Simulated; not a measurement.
**I(V) of Hf(0001) / 5.0 Å / 2 layers Mg(0001) / 4.5 Å / Hf(0001)**

Aim: the current through Hf(0001) / 5.0 Å / 2 layers Mg(0001) / 4.5 Å / Hf(0001) against voltage, with the density solved under bias.

Main program and level: unnamed code; plane-wave DFT, PBE, PAW files; density and current solved under bias between two reservoirs (Landauer), atoms on ideal sites; PAW set soft_1.

### Step 1. The starting structure

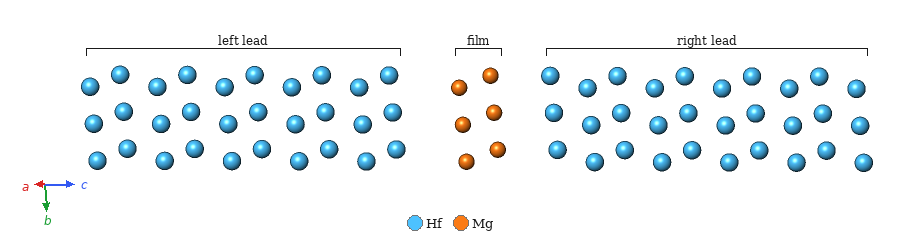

The starting structure, seen from the side, with the c axis across the page (hafnium blue, magnesium orange). 1×3×1 cells are drawn.

The cell holds 22 atoms: 20 Hf and 2 Mg. Its edges and angles: a = 3.197 Å, b = 3.197 Å, c = 71.646 Å, α = 90.0°, β = 90.0°, γ = 120.0°. It derives from Hf and Mg. Regions: left lead, 10 atoms (10 Hf); right lead, 10 atoms (10 Hf); film, 2 atoms (2 Mg). Vacuum lies along c.

### Step 2. With a voltage probe of 50 meV

The density is solved on a 7×7 mesh with one point along the slab's normal, since vacuum closes the cell; the transmission takes a finer 14×14 mesh, because tunnelling weighs small parts of the zone. The current is taken at 300 K, and the energy step of 0.036 eV resolves that Fermi function; the density is filled with the wider smearing of 0.1 eV, which the coarser mesh needs. The outer part of each lead acts as a reservoir. The middle film gets a voltage probe: a level width of 0.05 eV and a Fermi level of its own, at which no net current enters it.

File input.yaml:

```yaml
crystal:
  lattice:
    - [3.1967, 0.0, 0.0]
    - [-1.59835, 2.7684234083, 0.0]
    - [0.0, 0.0, 71.6458932369]
  atoms:
    - { symbol: Hf, position: [0.3333333333, 0.6666666667, 0.0977027389] }
    - { symbol: Hf, position: [0.6666666667, 0.3333333333, 0.132999947] }
    - { symbol: Hf, position: [0.3333333333, 0.6666666667, 0.168297155] }
    - { symbol: Hf, position: [0.6666666667, 0.3333333333, 0.2035943631] }
    - { symbol: Hf, position: [0.3333333333, 0.6666666667, 0.2388915711] }
    - { symbol: Hf, position: [0.6666666667, 0.3333333333, 0.2741887792] }
    - { symbol: Hf, position: [0.3333333333, 0.6666666667, 0.3094859872] }
    - { symbol: Hf, position: [0.6666666667, 0.3333333333, 0.3447831953] }
    - { symbol: Hf, position: [0.3333333333, 0.6666666667, 0.3800804034] }
    - { symbol: Hf, position: [0.6666666667, 0.3333333333, 0.4153776114] }
    - { symbol: Mg, position: [0.3333333333, 0.6666666667, 0.485165282] }
    - { symbol: Mg, position: [0.6666666667, 0.3333333333, 0.521813485] }
    - { symbol: Hf, position: [0.6666666667, 0.3333333333, 0.5846223886] }
    - { symbol: Hf, position: [0.3333333333, 0.6666666667, 0.6199195966] }
    - { symbol: Hf, position: [0.6666666667, 0.3333333333, 0.6552168047] }
    - { symbol: Hf, position: [0.3333333333, 0.6666666667, 0.6905140128] }
    - { symbol: Hf, position: [0.6666666667, 0.3333333333, 0.7258112208] }
    - { symbol: Hf, position: [0.3333333333, 0.6666666667, 0.7611084289] }
    - { symbol: Hf, position: [0.6666666667, 0.3333333333, 0.7964056369] }
    - { symbol: Hf, position: [0.3333333333, 0.6666666667, 0.831702845] }
    - { symbol: Hf, position: [0.6666666667, 0.3333333333, 0.867000053] }
    - { symbol: Hf, position: [0.3333333333, 0.6666666667, 0.9022972611] }
kpoints:
  mp_grid: { grid: [7, 7, 1] }
hamiltonian:
  xc: pbe
  pseudopotentials: { kind: paw, paw: { folder: soft_1 } }
scf:
  occupations: { method: fermi_dirac, width: 0.1 }
  max_iter: 80
output:
  current_voltage:
    leads: [[4, 6], [16, 18]]
    bias: [0.5]
    kmesh: [14, 14]
    de: 0.036
    electrode_ends: [9, 12]
    voltage_probe: { sites: [10, 11], broadening: 0.05 }
  write_potential: true
  write_density: true
  volumetric_format: npy
```

Command:

```console
$ dft run input.yaml --threads 4 --pin off --max-ram 15360MiB --backend cpu --events-out ev --progress --plain --runs-dir out
```

Numbers of over 12 decimals in the logs are rounded to 6 here.

Log:

```text
Engine: dft, aarch64-unknown-linux-gnu
Pseudopotentials: kind: paw
Pseudopotential: Hf, paw, valence charge 26, recommended cutoff 420 eV (normal), soft_1/Hf.paw
Pseudopotential: Mg, paw, valence charge 10, recommended cutoff 420 eV (normal), soft_1/Mg.paw
Functional definition: PBE
  parameter kappa = 0.804
  parameter beta = 0.066725
  exchange = pbe_x(kappa = kappa, mu = beta*pi^2/3)
  correlation = pbe_c(beta = beta)
Crystal: 22 atoms, lattice volume = 634.053 Å³
Basis set: ecut = 420 eV, 12587 PW (Γ)
Bands: 324, of which v1, the nominal top of the filled ones, is band 270 counted from 1 (269 counted from 0)
Symmetry: 6 space group operations
Space group: P3m1 (ITA 156), of the structure as read, at distance tolerance 8.6e-5 Å
k-points: 8 of 49 (time reversal used)
Non-local potential: Hf, projectors of the file, l = 0: 3, l = 1: 2, l = 2: 2, l = 3: 3
Non-local potential: Mg, projectors of the file, l = 0: 3, l = 1: 2, l = 2: 1
PAW form: soft (Blöchl's): semilocal exchange-correlation on the pseudo side does not see the compensation charge
PAW one-centre angular grid: Hf, 590 points (default); XC on 64 Gauss nodes
PAW one-centre angular grid: Mg, 110 points (default); XC on 64 Gauss nodes
Initial wavefunctions: pseudopotential atomic-orbital guess
Functional: x = pbe(κ = 0.804, μ = 0.219515), c = pbe(β = 0.066725)
SCF iter   1: F=—  HF=-318296.510202 eV  |F-HF|=—  |Δ(HF+E_count)|=         —  Δρ=3.80e-2  dr2=6.78e2  ethr=3.10e-3  ⟨swp⟩=6.6  Hψ=10113  notcnv=0  defer=47
preconditioner: auto → LDOS  [metal: Δε(μ)=0.030 eV  Ē_g=16.492 eV  σ=0.100 eV  W_gap=0.07  n_scr=246 (ndim 8)  ℏωp=32.4 eV  f_vac=0.201  D(μ)=30.74/eV (n_scr^D=324)  β→1.0]
SCF iter   2: F=—  HF=-318291.154045 eV  |F-HF|=—  |Δ(HF+E_count)|=    5.36e0  Δρ=2.52e-2  dr2=1.98e2  ethr=3.10e-3  ⟨swp⟩=3.9  Hψ=5869  notcnv=0  defer=90
SCF iter   3: F=—  HF=-318288.102745 eV  |F-HF|=—  |Δ(HF+E_count)|=    3.05e0  Δρ=8.10e-3  dr2=6.42e0  ethr=3.10e-3  ⟨swp⟩=3.5  Hψ=5753  notcnv=0  defer=73
SCF iter   4: F=—  HF=-318287.880952 eV  |F-HF|=—  |Δ(HF+E_count)|=   2.22e-1  Δρ=4.85e-3  dr2=5.30e-1  ethr=1.19e-3  ⟨swp⟩=2.8  Hψ=4816  notcnv=0  defer=71
SCF iter   5: F=—  HF=-318287.853672 eV  |F-HF|=—  |Δ(HF+E_count)|=   2.73e-2  Δρ=2.08e-3  dr2=1.42e-1  ethr=9.81e-5  ⟨swp⟩=2.1  Hψ=4457  notcnv=0  defer=71
SCF iter   6: F=—  HF=-318287.823840 eV  |F-HF|=—  |Δ(HF+E_count)|=   2.98e-2  Δρ=5.09e-4  dr2=2.03e-2  ethr=2.63e-5  ⟨swp⟩=2.1  Hψ=4298  notcnv=0  defer=71
SCF iter   7: F=—  HF=-318287.824208 eV  |F-HF|=—  |Δ(HF+E_count)|=   3.69e-4  Δρ=2.22e-4  dr2=2.34e-3  ethr=3.76e-6  ⟨swp⟩=1.9  Hψ=2537  notcnv=0  defer=71
SCF iter   8: F=—  HF=-318287.824296 eV  |F-HF|=—  |Δ(HF+E_count)|=   8.73e-5  Δρ=8.14e-5  dr2=7.89e-4  ethr=4.33e-7  ⟨swp⟩=2.2  Hψ=3830  notcnv=0  defer=71
SCF iter   9: F=—  HF=-318287.824325 eV  |F-HF|=—  |Δ(HF+E_count)|=   2.93e-5  Δρ=4.53e-5  dr2=1.05e-4  ethr=1.46e-7  ⟨swp⟩=2.2  Hψ=3676  notcnv=0  defer=72
SCF iter  10: F=—  HF=-318287.824306 eV  |F-HF|=—  |Δ(HF+E_count)|=   1.85e-5  Δρ=2.33e-5  dr2=3.64e-5  ethr=1.95e-8  ⟨swp⟩=2.1  Hψ=4624  notcnv=0  defer=72
SCF iter  11: F=—  HF=-318287.823944 eV  |F-HF|=—  |Δ(HF+E_count)|=   3.63e-4  Δρ=6.77e-6  dr2=7.69e-7  ethr=6.74e-9  ⟨swp⟩=2.2  Hψ=4300  notcnv=0  defer=72
SCF iter  12: F=—  HF=-318287.823944 eV  |F-HF|=—  |Δ(HF+E_count)|=   1.57e-7  Δρ=2.82e-6  dr2=3.90e-7  ethr=1.85e-11  ⟨swp⟩=28.0  Hψ=16665  notcnv=0
SCF iter  13: F=-318287.823944 eV  HF=-318287.823944 eV  |F-HF|=1.21e-8  |Δ(HF+E_count)|=   2.32e-8  Δρ=1.30e-6  dr2=2.18e-8  ethr=1.85e-11  ⟨swp⟩=4.9  Hψ=8185  notcnv=0
SCF 1 converged in 13 iterations: F = -318287.823944 eV  dr2 = 2.18e-8
  greatest PAW one-centre occupation: 1.000 electrons in one spin orbital (limit 2), on the Mg atom at site 10 (counted from 0), in its partial waves of l = 0
bias +0 V, iteration  1: dr2 1.80e-1 eV, mean Fermi level 12.3361 eV
bias +0 V, iteration  2: dr2 6.15e-3 eV, mean Fermi level 12.3371 eV
bias +0 V, iteration  3: dr2 7.65e-4 eV, mean Fermi level 12.3370 eV
bias +0 V, iteration  4: dr2 4.36e-5 eV, mean Fermi level 12.3374 eV
bias +0 V, iteration  5: dr2 9.64e-6 eV, mean Fermi level 12.3374 eV
bias +0 V, iteration  6: dr2 1.38e-6 eV, mean Fermi level 12.3375 eV
bias +0 V, iteration  7: dr2 2.84e-7 eV, mean Fermi level 12.3376 eV
bias +0 V, iteration  8: dr2 2.15e-8 eV, mean Fermi level 12.3376 eV
transmission: 112 of 1080 steps passed
transmission: 218 of 1080 steps passed
[...]
transmission: 1080 of 1080 steps passed
bias +0.5 V, iteration  1: dr2 4.80e2 eV, mean Fermi level 12.3163 eV
bias +0.5 V, iteration  2: dr2 4.62e1 eV, mean Fermi level 12.3428 eV
bias +0.5 V, iteration  3: dr2 7.25e0 eV, mean Fermi level 12.3437 eV
bias +0.5 V, iteration  4: dr2 3.71e-2 eV, mean Fermi level 12.3460 eV
bias +0.5 V, iteration  5: dr2 5.41e-3 eV, mean Fermi level 12.3463 eV
bias +0.5 V, iteration  6: dr2 9.51e-4 eV, mean Fermi level 12.3462 eV
bias +0.5 V, iteration  7: dr2 1.05e-4 eV, mean Fermi level 12.3464 eV
bias +0.5 V, iteration  8: dr2 2.31e-5 eV, mean Fermi level 12.3463 eV
bias +0.5 V, iteration  9: dr2 3.28e-6 eV, mean Fermi level 12.3463 eV
bias +0.5 V, iteration 10: dr2 5.95e-7 eV, mean Fermi level 12.3463 eV
bias +0.5 V, iteration 11: dr2 5.07e-8 eV, mean Fermi level 12.3463 eV
transmission: 112 of 1080 steps passed
transmission: 218 of 1080 steps passed
[...]
transmission: 1080 of 1080 steps passed
bias +0.5 V, iteration  1: dr2 7.36e-3 eV, mean Fermi level 12.3457 eV
bias +0.5 V, iteration  2: dr2 1.24e-3 eV, mean Fermi level 12.3452 eV
bias +0.5 V, iteration  3: dr2 4.31e-5 eV, mean Fermi level 12.3450 eV
bias +0.5 V, iteration  4: dr2 4.55e-6 eV, mean Fermi level 12.3450 eV
bias +0.5 V, iteration  5: dr2 1.33e-7 eV, mean Fermi level 12.3450 eV
bias +0.5 V, iteration  6: dr2 8.10e-8 eV, mean Fermi level 12.3450 eV
transmission: 112 of 1080 steps passed
transmission: 218 of 1080 steps passed
[...]
transmission: 1080 of 1080 steps passed
bias +0.5 V, iteration  1: dr2 3.04e-3 eV, mean Fermi level 12.3454 eV
bias +0.5 V, iteration  2: dr2 4.31e-4 eV, mean Fermi level 12.3458 eV
bias +0.5 V, iteration  3: dr2 1.58e-5 eV, mean Fermi level 12.3458 eV
bias +0.5 V, iteration  4: dr2 1.49e-6 eV, mean Fermi level 12.3458 eV
bias +0.5 V, iteration  5: dr2 6.64e-8 eV, mean Fermi level 12.3458 eV
transmission: 112 of 1080 steps passed
transmission: 218 of 1080 steps passed
[...]
transmission: 1080 of 1080 steps passed
bias +0.5 V, iteration  1: dr2 3.23e-5 eV, mean Fermi level 12.3458 eV
bias +0.5 V, iteration  2: dr2 1.64e-6 eV, mean Fermi level 12.3458 eV
bias +0.5 V, iteration  3: dr2 5.63e-7 eV, mean Fermi level 12.3458 eV
bias +0.5 V, iteration  4: dr2 2.70e-8 eV, mean Fermi level 12.3458 eV
transmission: 112 of 1080 steps passed
transmission: 218 of 1080 steps passed
[...]
transmission: 1080 of 1080 steps passed
WARN: The output density's exchange-correlation potential varies sharply where the density is thin. Do not read a vacuum level from v_tot or v_xc, or from such a field of the output density. On a cell that repeats whose density bears no net charge and no dipole along the vacuum's axis use v_es (v_loc + v_h of the components); under efield.dipole_correction with no amplitude use v_es + v_field, which holds any externa [...]
SCF converged after 13 iterations
Free energy (F): -318287.823944 eV
Harris-Foulkes:  -318287.823944 eV  (|F-HF|=1.21e-8)
Internal energy: -318287.088243 eV  (E = F + TS)
E sigma→0 (E₀):  -318287.456094 eV
Entropy (-TS):   -0.735701 eV (-33.441 meV/atom)
Fermi energy:    12.342723 eV
--- Per-component energies (eV) ---
  E_band       = -3800.393803
  E_kinetic    = 8305.197670
  E_local      = -812313.811115  (includes V_loc(G=0)·N_el)
  E_nonlocal   = 1546.713360
  E_hartree    = 402528.759002
  E_xc         = -5376.788225
  E_vxc        = -5153.760772  (∫ρ·V_xc dr)
  E_paw        = -154528.090048  (= ΣΔE_a)
  E_vpaw       = -1242.295782  (= ΣTr[D̂ρ^β])
  E_aug_tail   = 0.001323  (compensation charges beyond the density's cutoff)
  E_ewald      = 241550.929790
  E_smearing   = -0.735701  (= −TS)
  E_closure    = -0.000000  (closes the sum)
  Σ components = -318287.823944   (vs F -318287.823944, Δ=0.00e0)
--- Band table (eV; the first three rows and the last of 8) ---
  k-point 0: bands = [... 266 lower, 13.2816, 13.2890, 13.3203, 13.3203, 13.3205, 13.3205, 13.3291, 13.3291, ... 50 higher]
  k-point 1: bands = [... 266 lower, 12.6024, 12.6039, 12.6953, 12.7582, 12.7802, 12.8018, 12.9105, 12.9269, ... 50 higher]
  k-point 2: bands = [... 266 lower, 11.8290, 11.8313, 12.1417, 12.2409, 12.2453, 12.2596, 12.7051, 12.7211, ... 50 higher]
  k-point 7: bands = [... 266 lower, 11.5262, 12.0017, 12.0030, 12.0657, 12.0693, 12.1894, 12.1932, 12.2788, ... 50 higher]
--- Current–voltage curve ---
  leads      : [4, 6] from 7.00 to 29.76 and [16, 18] from 41.89 to 64.65 Å, reservoirs outside 21.48 and 50.16
  electrodes : end at 29.76 and 41.89 Å
  density    : 387 bands, filled at a thermal energy of 1.000e-1 eV; current at 300 K
  bias (V)   current (A)   every other point   every other energy   edges, levels   drop (V)   electrons moved   misfit (meV)   iterations
        +0      0.0000e0            0.0000e0             0.0000e0        0.0000e0     +0.000            0.00e0           74.0   8
      +0.5     1.6939e-6           1.8920e-6            1.6891e-6       2.7192e-8     +0.444           4.00e-3           83.9   26
  At 0 V the conductance is 6.5111e-6 S, 7.3573e13 S/m².
```

It took 25 min on 4 threads of Arm Neoverse V1, shared host; peak memory 5.4 GiB; 1.5 h of CPU time.

This step gave:

```yaml
free_energy: -318287.8239 eV
energy_at_zero_smearing: -318287.4561 eV
fermi_energy: 12.34 eV
conductance_at_0_v: 7.36e13 S/m²
conductance_at_0_v_per_cell: 0.08403 G₀
current_at_0p5_v: 1.69e-6 A
voltage_drop_at_0p5_v: 0.4442 V
cell_area: 8.850 Å²
i_v_at_the_lowest_positive_bias_per_cell: 0.04372 G₀
```

Cell area 8.850 Å². The current through one cell, I by bias:

| bias (V) | current through one cell, I (μA) |
| --- | --- |
| 0.000 | 0 |
| 0.500 | 1.69 |

Curves for up to five of the biases; the window between the two Fermi levels is ±V/2. The transmission per spin, zone mean by energy, zero at the mean Fermi level; read off at these points:

| energy (eV) | 0 V | 0.5 V |
| --- | --- | --- |
| -0.540 | - | 0.0143 |
| -0.432 | - | 0.0210 |
| -0.288 | 0.0904 | 0.0212 |
| -0.180 | 0.0894 | 0.0221 |
| -0.072 | 0.0661 | 0.0219 |
| -0.036 | 0.0721 | 0.0272 |
| 0.000 | 0.0707 | 0.0319 |
| 0.072 | 0.0636 | 0.0591 |
| 0.144 | 0.0487 | 0.0369 |
| 0.180 | 0.0422 | 0.0278 |
| 0.252 | 0.0448 | 0.00566 |
| 0.288 | 0.0399 | 0.00317 |
| 0.432 | - | 0.0199 |
| 0.540 | - | 0.0460 |

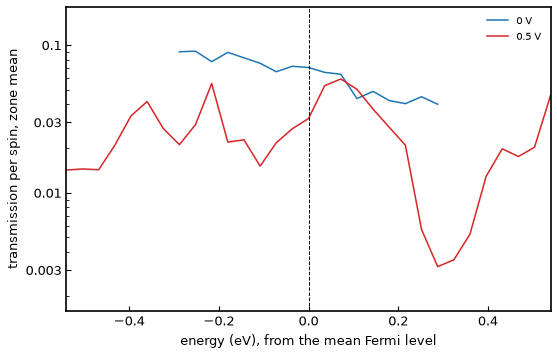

Transmission per spin, zone mean against energy.

Table of open channels of the leads at 0 V, zone mean by energy, zero at the Fermi level:

| energy (eV) | channels left | channels right |
| --- | --- | --- |
| -0.288 | 0.429 | 0.429 |
| -0.252 | 0.429 | 0.429 |
| -0.216 | 0.429 | 0.429 |
| -0.180 | 0.735 | 0.735 |
| -0.144 | 0.704 | 0.704 |
| -0.108 | 0.673 | 0.673 |
| -0.072 | 0.673 | 0.673 |
| -0.036 | 0.643 | 0.643 |
| 0.000 | 0.653 | 0.653 |
| 0.036 | 0.592 | 0.592 |
| 0.072 | 0.653 | 0.653 |
| 0.108 | 0.622 | 0.622 |
| 0.144 | 0.745 | 0.745 |
| 0.180 | 0.740 | 0.740 |
| 0.216 | 1.02 | 1.02 |
| 0.252 | 1.02 | 1.02 |
| 0.288 | 0.990 | 0.990 |

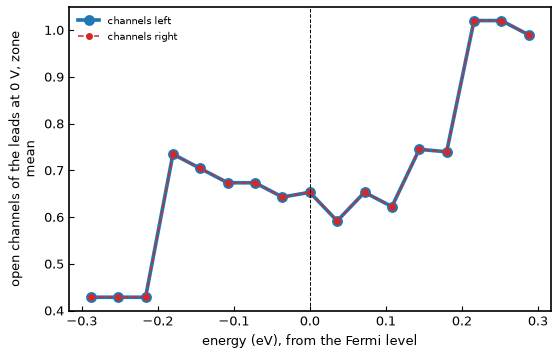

Open channels of the leads at 0 V, zone mean, plotted against energy.

The Hartree potential energy less that at 0 V, planar mean, 0.5 V oscillates, so the rows of the table below give means over windows of 5 Å about each position, cut where the curve ends. Its maxima inside the range that stand out by 2 % of the span (Å: eV): 5.7: 0.266, 24.7: 0.233, 29.9: 0.234, 35.6: -0.0435, 38.0: -0.0508, 44.4: -0.182. Its minima: 23.5: 0.213, 28.7: 0.189, 34.4: -0.0785, 37.1: -0.0675, 41.1: -0.209, 66.0: -0.251.

Table of Hartree potential energy less that at 0 V, planar mean, 0.5 V by z; means over each step:

| z (Å) | Hartree potential energy less that at 0 V, planar mean, 0.5 V (eV) |
| --- | --- |
| 0 | 0.0727 |
| 5 | 0.233 |
| 10 | 0.258 |
| 15 | 0.255 |
| 20 | 0.239 |
| 25 | 0.221 |
| 30 | 0.176 |
| 35 | -0.0486 |
| 40 | -0.145 |
| 45 | -0.201 |
| 50 | -0.216 |
| 55 | -0.234 |
| 60 | -0.241 |
| 65 | -0.242 |
| 70 | -0.113 |

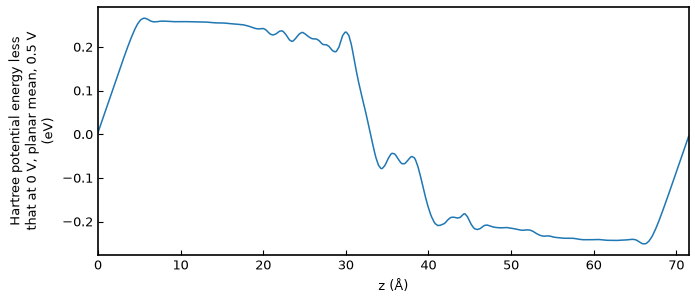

Hartree potential energy less that at 0 V, planar mean, 0.5 V against z.

The biased cycles converged, and the potential of a lead differs from one period to the next by at most 84 meV, more than the few hundredths of an eV wanted.

By hand: at 0.5 V the transmission averages 0.0342 per spin between −V/2 and V/2, so I ≈ G0 T V = 7.748×10⁻⁵ S × 0.0342 × 0.5 V = 1.3e-6 A, against 1.7e-6 A from the program's sum. The listed transmission is the coherent part alone; the rest of the current passes by way of the voltage probe.

(Continued in part 2 of 2.)

[Logs are printed without paths, hosts, clocks, repeated set-up lines and the standing remarks that a program may print on its own settings, such as how far it seeks lower states.]

[Hosts, paths, dates, database ids (printed as entryN), source tags and the programs' standing remarks are cut or masked in the printed files.]
